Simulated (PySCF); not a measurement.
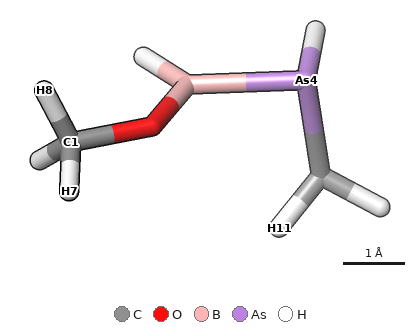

Figure 1. The structure (stick view, seen at a tilt; atoms are numbered from 1 in the order of the input). Bond lengths as drawn: As–B 1.97 Å, As–C 1.97 Å, As–H 1.51 Å, B–H 1.23 Å, B–O 1.39 Å, C–H 1.00 to 1.13 Å and C–O 1.39 Å.

# NMR shielding calculation of C2H8AsBO

- system: C2H8AsBO, SMILES COB[AsH]C
- method: GIAO PBE0/pcSseg-1 NMR shielding, non-relativistic, gas phase (PySCF 2.14.0)

The geometry comes from this level: GFN2-xTB, MD frame at 800 fs, 600 K. It belongs to a series of runs on one base structure; here: MD frame at 800 fs, 600 K. Figures and captions count atoms from 1; the log counts them from 0 in places.

Input:
```
{"job": {"kind": "nmr", "xc": "PBE0", "basis": "pcSseg-1", "pop": false}, "charge": 0, "multiplicity": 1}
C      1.517900    -0.725300     1.046800
O      0.125400    -0.666800     1.033000
B     -0.834500    -1.635900     0.761400
As    -2.669000    -0.954800     0.959600
C     -2.827800    -0.530300    -0.959900
H      1.893200    -1.200200     0.255500
H      1.904800     0.291000     1.005000
H      1.857000    -1.183000     1.937100
H     -0.454500    -2.759200     0.427800
H     -3.299100    -2.283700     0.621700
H     -1.925100    -0.006800    -1.393700
H     -3.642400     0.146700    -1.302600
H     -3.106500    -1.519500    -1.433700
```

The first line tells a small driver script what to run in PySCF; the rest is the geometry in Å.

Machine: 1 CPU thread, shared host.

Run as:
```bash
OMP_NUM_THREADS=1 python <driver script> task.json out
```

Log:
```
coarse grid: 47832 points
cycle   1  E = -2416.1491857234  dE = -4.665e-01  |g| = 8.634e-01  |ddm| = 3.152e+00
cycle   2  E = -2416.0342931737  dE =  1.149e-01  |g| = 1.063e+00  |ddm| = 1.403e+00
cycle   3  E = -2416.2105263742  dE = -1.762e-01  |g| = 2.774e-01  |ddm| = 1.136e+00
cycle   4  E = -2416.2238522531  dE = -1.333e-02  |g| = 5.281e-02  |ddm| = 2.037e-01
cycle   5  E = -2416.2241503573  dE = -2.981e-04  |g| = 1.632e-02  |ddm| = 5.014e-02
cycle   6  E = -2416.2242182139  dE = -6.786e-05  |g| = 3.818e-03  |ddm| = 1.928e-02
cycle   7  E = -2416.2242216790  dE = -3.465e-06  |g| = 9.239e-04  |ddm| = 3.890e-03
final grid: 100888 points
cycle   8  E = -2416.2242851106  dE =  7.459e-09  |g| = 1.104e-03  |ddm| = 2.946e-03
cycle   9  E = -2416.2242850036  dE =  1.070e-07  |g| = 1.369e-03  |ddm| = 2.544e-03
cycle  10  E = -2416.2242853606  dE = -3.569e-07  |g| = 8.976e-05  |ddm| = 1.274e-03
cycle  11  E = -2416.2242853629  dE = -2.342e-09  |g| = 2.616e-05  |ddm| = 1.296e-04
cycle  12  E = -2416.2242853630  dE = -1.360e-10  |g| = 2.703e-06  |ddm| = 1.980e-05
```

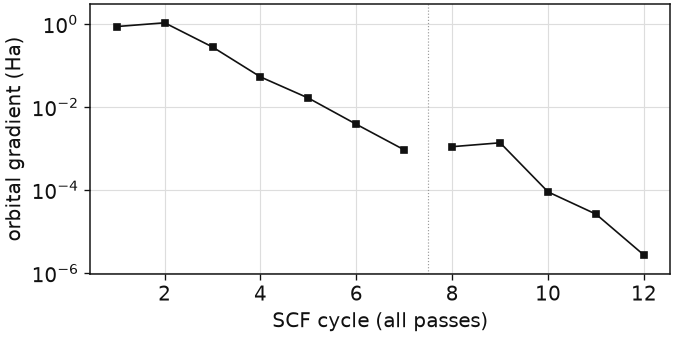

Figure 2. Convergence of the self-consistent field: orbital gradient against the SCF cycle. The dotted line marks the change from a coarse to the final integration grid. The first 7 cycles use a coarse grid, the final grid takes over at cycle 8, and the field converges after 12 cycles in all.

```
converged SCF energy = -2416.2242853630

GIAO shielding tensors (ppm)
atom      isotropic    diamagn.    paramagn.     s11        s22        s33       span
  0 C      133.971     241.821    -107.850    101.342    106.790    193.781     92.439
  1 O      113.904     398.542    -284.638   -131.406    105.100    368.019    499.425
  2 B       36.489     190.897    -154.408    -22.892     41.326     91.033    113.926
  3 As    1759.237    2876.250   -1117.012   1679.438   1696.979   1901.294    221.856
  4 C      186.710     246.778     -60.068    167.913    190.174    202.043     34.131
  5 H       29.810      32.007      -2.197     26.657     27.593     35.181      8.524
  6 H       27.617      29.100      -1.483     23.649     26.084     33.118      9.469
  7 H       28.422      28.227       0.195     24.417     26.214     34.635     10.217
  8 H       24.424      28.938      -4.514     22.491     23.322     27.458      4.966
  9 H       28.579      30.114      -1.536     20.307     25.289     40.140     19.833
 10 H       30.217      30.786      -0.569     24.021     29.001     37.629     13.608
 11 H       30.196      27.531       2.664     25.523     26.895     38.169     12.646
 12 H       28.494      28.801      -0.306     20.247     27.512     37.725     17.478
```

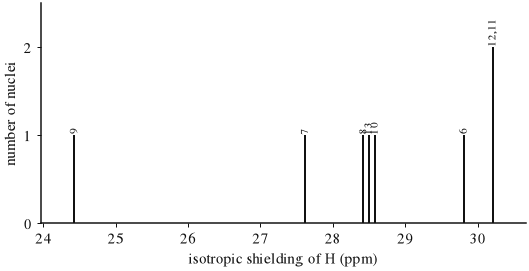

Figure 3. Isotropic shieldings of the hydrogen nuclei in this fixed geometry, labelled by atom number; shielding grows to the right, so chemical shift grows to the left. The least shielded is H9 (24.4 ppm), the most shielded H11 (30.2 ppm).

Results in brief:

```json
{"quantity": "outcome", "value": "converged"}
{"quantity": "total energy", "value": "−2416.224285 hartree"}
{"quantity": "HOMO", "value": "−6.69 eV"}
{"quantity": "LUMO", "value": "−0.95 eV"}
{"quantity": "dipole moment", "value": "2.35 D"}
{"quantity": "isotropic shielding, C", "value": "134.0 to 186.7 ppm"}
{"quantity": "isotropic shielding, O", "value": "113.9 ppm"}
{"quantity": "isotropic shielding, B", "value": "36.5 ppm"}
{"quantity": "isotropic shielding, As", "value": "1759.2 ppm"}
{"quantity": "isotropic shielding, H", "value": "24.4 to 30.2 ppm"}
{"quantity": "wall time", "value": "37 s"}
{"quantity": "peak memory", "value": "0.78 GiB"}
```

Remarks:

Spin–orbit coupling is left out, which matters for the heavy atoms.

Hardware used: one thread of Intel Xeon at 2.5 GHz. The machine was shared with other jobs.
